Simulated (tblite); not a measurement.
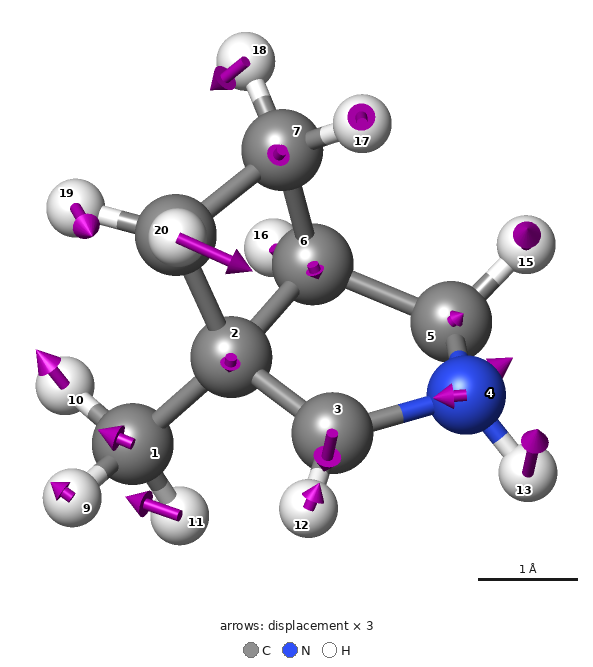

A relaxation of C7H12N (multiplicity 2). The starting structure is drawn; purple arrows show the displacements, magnified 3 times. The two geometries are superimposed by the best rigid fit.

Style: ball-and-stick. Shown face on.

Theory: tblite 0.8.0, GFN2-xTB geometry optimisation, gas phase. 

Describe the change and its energy.

The atom that moves furthest after the best rigid fit is an H atom (0.28 Å). Largest moves by element: H 0.28 Å, C 0.21 Å, N 0.12 Å. Some distances before and after: C–N 1.472 → 1.395 Å, C–C 1.503 → 1.482 Å, C–H 1.105 → 1.088 Å, C–C 1.508 → 1.522 Å. Among the angles between lasting bonds that change: N–C–H 124.9° → 118.3°, N–C–C 108.5° → 103.5°, C–N–C 105.3° → 109.6°. Over 83 geometry steps the energy falls by 27.0 kJ/mol. Cost: 0.53 s on 1 thread of Arm Neoverse V1, on a shared host.
